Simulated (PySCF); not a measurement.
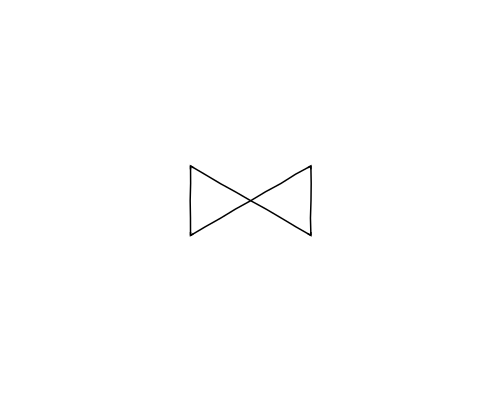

The drawing above gives the connectivity. Computed geometry: PBE0-D3(BJ)/def2-SVP optimisation. No frequency run is at hand to confirm it as a minimum.

Describe the 3D structure.

The molecule is C₅H₈. SMILES: `C1CC12CC2`. Independent rings (smallest set): 2 of 3 members. The point group is D2d.

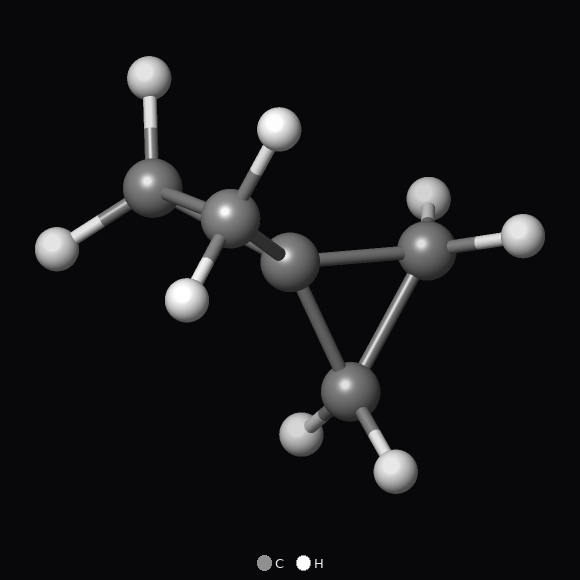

The PBE0-D3(BJ)/def2-SVP geometry optimisation behind this (13 atoms in its input) took 15 s of wall time on one thread of Arm Neoverse V1, with a peak memory of 0.45 GiB. The host was shared with other jobs.
